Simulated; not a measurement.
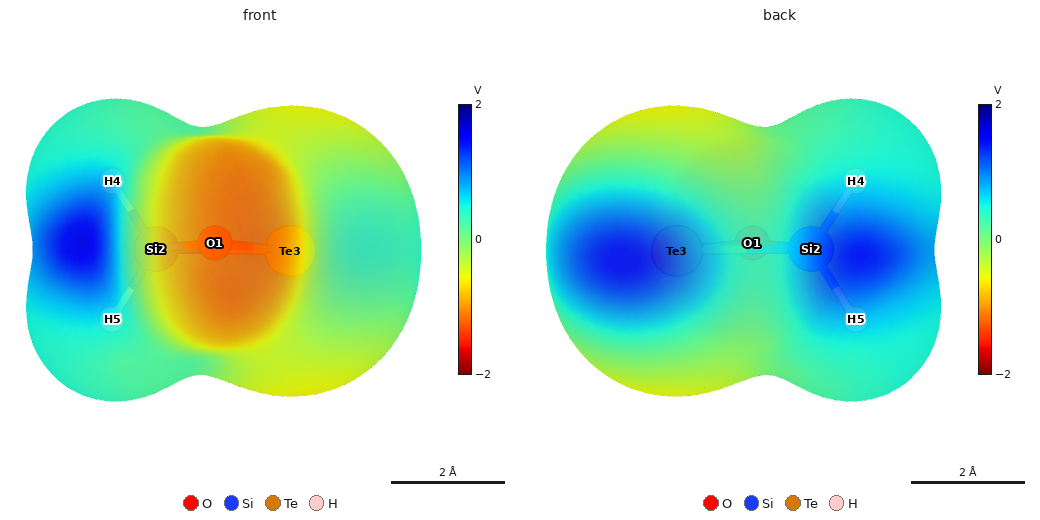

*H2OSiTe. The molecular electrostatic potential painted on the density surface at 0.001 e/bohr³, seen from the front and from behind; the colour scale runs from red (negative) to blue (positive).*

Geometry: PBE0-D4/def2-TZVP; core potentials replace the inner electrons of Te.

Method: RKS PBE0-D4/def2-TZVPP.

```xyz
5

O     0.9650   -0.9374   -0.1134
Si   -0.0917    0.3104   -0.2035
Te   -0.2506   -1.3319    1.5542
H    -1.0575    0.2967   -1.3241
H     0.4349    1.6622    0.0868
```

Q: Where is the surface potential most negative and most positive?

A: The most negative region (about −1.2 V) lies over O1, the most positive (about +1.5 V) over Si2 and Te3. O1 is a likely acceptor of a hydrogen bond.

The PBE0-D4/def2-TZVPP run behind this (5 atoms in its input) took 1.1 s of wall time on 2 threads of Intel Xeon 6975P-C. The host was shared, and the program was a development build.
